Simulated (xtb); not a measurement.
**Energy and gradient calculation of MnNCl4 (charge −1)**

MnNCl4, charge −1, multiplicity 2, SMILES [N]#[Mn-]([Cl])([Cl])([Cl])[Cl], computed with GFN0-xTB (xtb 6.7.1).

The geometry comes from this level: GFN2-xTB.

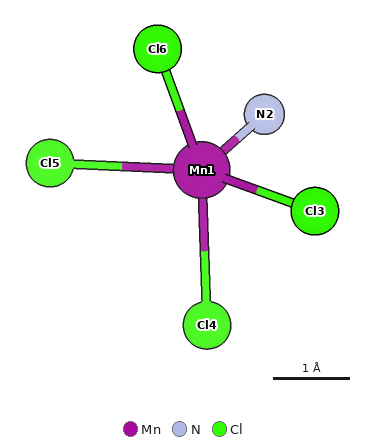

Figure 1. The input geometry (ball-and-stick view, seen at a tilt; atoms are numbered from 1 in the order of the input). Sticks mark near contacts.

## Input (mol.coord)
```
$coord
      0.001379500071     -0.002551130268      0.108923813823  mn
     -0.005650281113     -0.002721205619      3.010560483664  n
      3.984071794026      0.026323884916     -0.772047608216  cl
     -0.021712953172      3.978364821130     -0.773408211026  cl
     -3.979347478714     -0.019445281822     -0.784104060891  cl
      0.021278316163     -3.979952191074     -0.789924417355  cl
$end
```

Machine: 1 thread of Arm Neoverse V2, 128 GiB of memory available, shared host.

Launched with:
```bash
xtb --grad --gfn0 --chrg -1 -u 1 --parallel 1 -- mol.coord > xtb.out
```

## What the program printed
```
* xtb version 6.7.1
   ID    Z sym.   atoms
    1   25 mn     1
    2    7 n      2
    3   17 cl     3-6

           -------------------------------------------------
          |                Calculation Setup                |
           -------------------------------------------------

          program call               : xtb --grad --gfn0 --chrg -1 -u 1 --parallel 1 -- mol.coord
          coordinate file            : mol.coord
          omp threads                :                     1

########################################################################
[WARNING] Please study the warnings concerning your input carefully
-1- prog_main_parseArguments: The use of '--gfn0' is discouraged, please use '--gfn 0' next time
########################################################################

           -------------------------------------------------
          |                 G F N 0 - x T B                 |
           -------------------------------------------------

      * Hamiltonian:
        H0-scaling (s, p, d)           2.000000    2.486800    2.270000
        zeta-weighting                 1.000000
      * Dispersion:
        s8                             2.850000
        a1                             0.800000
        a2                             4.600000
        s9                             0.000000
      * Repulsion:
        kExp                           1.500000
        rExp                           1.000000
      * Coulomb:
        alpha                          0.000000
        third order                    atomic
        anisotropic                    false
      * Polar bond correction:
        rad-shift                      0.053700
        strength                      -0.012900
        en-exp                         3.484700
        en-scale                       0.509700

          ...................................................
          :                      SETUP                      :
          :.................................................:
          :  # basis functions                  54          :
          :  # atomic orbitals                  49          :
          :  # shells                           17          :
          :  # electrons                        41          :
          :  electronic temp.          300.0000000     K    :
          :  accuracy                    1.0000000          :
          :  -> integral cutoff          0.2500000E+02      :
          :  -> integral neglect         0.1000000E-07      :
          ...................................................
  Checking positiv definite overlap ...  done.

         #    Occupation            Energy/Eh            Energy/eV
      -------------------------------------------------------------
         1        2.0000           -0.9956481             -27.0930
       ...           ...                  ...                  ...
        15        2.0000           -0.4398460             -11.9688
        16        2.0000           -0.4378112             -11.9134
        17        2.0000           -0.4378000             -11.9131
        18        2.0000           -0.4334433             -11.7946
        19        2.0000           -0.4333700             -11.7926
        20        2.0000           -0.4268204             -11.6144
        21        1.0000           -0.3134667              -8.5299 (HOMO)
        22                         -0.2568417              -6.9890 (LUMO)
        23                         -0.2567138              -6.9855
        24                         -0.2416784              -6.5764
        25                         -0.2080259              -5.6607
        26                         -0.0700956              -1.9074
       ...                                ...                  ...
        49                          1.6220519              44.1383
      -------------------------------------------------------------
                  HL-Gap            0.0566250 Eh            1.5408 eV
             Fermi-level            0.0000000 Eh            0.0000 eV

 EHT (total)                   0 d,  0 h,  0 min,  0.003 sec
 EHT setup                      ...        0 min,  0.000 sec (  1.502%)
 Coordination number            ...        0 min,  0.000 sec (  0.307%)
 EEQ model density              ...        0 min,  0.000 sec (  0.402%)
 D4 Dispersion                  ...        0 min,  0.000 sec (  2.055%)
 Integral evaluation            ...        0 min,  0.001 sec ( 28.788%)
 Cholesky factorization         ...        0 min,  0.000 sec (  1.969%)
 Zeroth order Hamiltonian       ...        0 min,  0.000 sec ( 14.631%)
 Gradient calculation           ...        0 min,  0.001 sec ( 45.058%)

         :::::::::::::::::::::::::::::::::::::::::::::::::::::
         ::                     SUMMARY                     ::
         :::::::::::::::::::::::::::::::::::::::::::::::::::::
         :: total energy             -24.590646936965 Eh    ::
         :: gradient norm              0.060153391795 Eh/a0 ::
         :: HOMO-LUMO gap              1.540844473093 eV    ::
         ::.................................................::
         :: H0 energy                -23.236200509827 Eh    ::
         :: repulsion energy           0.058218100770 Eh    ::
         :: electrostat energy        -1.409263058741 Eh    ::
         :: -> Gsolv                   0.000000000000 Eh    ::
         ::    -> Gsasa                0.000000000000 Eh    ::
         ::    -> Gshift               0.000000000000 Eh    ::
         :: dispersion energy         -0.003401469166 Eh    ::
         :: short-range corr.          0.000000000000 Eh    ::
         :: add. restraining           0.000000000000 Eh    ::
         :: total charge              -1.000000000000 e     ::
         :::::::::::::::::::::::::::::::::::::::::::::::::::::

           -------------------------------------------------
          |                Property Printout                |
           -------------------------------------------------

    * Orbital Energies and Occupations

         #    Occupation            Energy/Eh            Energy/eV
      -------------------------------------------------------------
         1        2.0000           -0.9956481             -27.0930
       ...           ...                  ...                  ...
         9        2.0000           -0.4759071             -12.9501
        10        2.0000           -0.4715593             -12.8318
        11        2.0000           -0.4670541             -12.7092
        12        2.0000           -0.4670327             -12.7086
        13        2.0000           -0.4514451             -12.2844
        14        2.0000           -0.4421653             -12.0319
        15        2.0000           -0.4398460             -11.9688
        16        2.0000           -0.4378112             -11.9134
        17        2.0000           -0.4378000             -11.9131
        18        2.0000           -0.4334433             -11.7946
        19        2.0000           -0.4333700             -11.7926
        20        2.0000           -0.4268204             -11.6144
        21        1.0000           -0.3134667              -8.5299 (HOMO)
        22                         -0.2568417              -6.9890 (LUMO)
        23                         -0.2567138              -6.9855
        24                         -0.2416784              -6.5764
        25                         -0.2080259              -5.6607
        26                         -0.0700956              -1.9074
        27                         -0.0664980              -1.8095
        28                         -0.0663242              -1.8048
        29                         -0.0663188              -1.8046
        30                         -0.0663041              -1.8042
        31                         -0.0637481              -1.7347
        32                         -0.0637272              -1.7341
       ...                                ...                  ...
        49                          1.6220519              44.1383
      -------------------------------------------------------------
                  HL-Gap            0.0566250 Eh            1.5408 eV
             Fermi-level            0.0000000 Eh            0.0000 eV

     #   Z          covCN         q      C6AA      α(0)
     1  25          3.793     0.875   179.162    28.420
     2   7          0.783    -0.840    46.354     9.948
     3  17          0.924    -0.259   105.310    15.687
     4  17          0.927    -0.258   105.287    15.685
     5  17          0.926    -0.258   105.290    15.685
     6  17          0.923    -0.259   105.323    15.688

 Mol. C6AA /au·bohr⁶  :       3692.329882
 Mol. C8AA /au·bohr⁸  :     182826.513876
 Mol. α(0) /au        :        101.113745

Wiberg/Mayer (AO) data.
largest (>0.10) Wiberg bond orders for each atom

 ---------------------------------------------------------------------------
     #   Z sym  total        # sym  WBO       # sym  WBO       # sym  WBO
 ---------------------------------------------------------------------------
     1  25      4.798 --     2      2.027     6      0.694     4      0.693
                             3      0.693     5      0.692
     2   7      2.146 --     1      2.027
     3  17      0.804 --     1      0.693
     4  17      0.805 --     1      0.693
     5  17      0.804 --     1      0.692
     6  17      0.806 --     1      0.694
 ---------------------------------------------------------------------------

Topologies differ in total number of bonds
Writing topology from bond orders to xtbtopo.mol

 dipole moment from electron density (au)
     X       Y       Z
   0.0142  -0.0069  -3.6804  total (Debye):    9.355

           -------------------------------------------------
          | TOTAL ENERGY              -24.590646936965 Eh   |
          | GRADIENT NORM               0.060153391795 Eh/α |
          | HOMO-LUMO GAP               1.540844473093 eV   |
           -------------------------------------------------

------------------------------------------------------------------------
------------------------------------------------------------------------
 total:
 *  cpu-time:     0 d,  0 h,  0 min,  0.010 sec
 * ratio c/w:     0.999 speedup
 SCF:
 *  cpu-time:     0 d,  0 h,  0 min,  0.003 sec
 * ratio c/w:     0.999 speedup
```

## Standard error
```
normal termination of xtb
```

## Results in brief

```csv
quantity,value
outcome,converged
electrons treated,41
total energy,−24.590647 hartree
dispersion energy,−0.003401 hartree
basis functions,54
largest force,2.413 eV/Å
peak memory,0.071 GiB
```
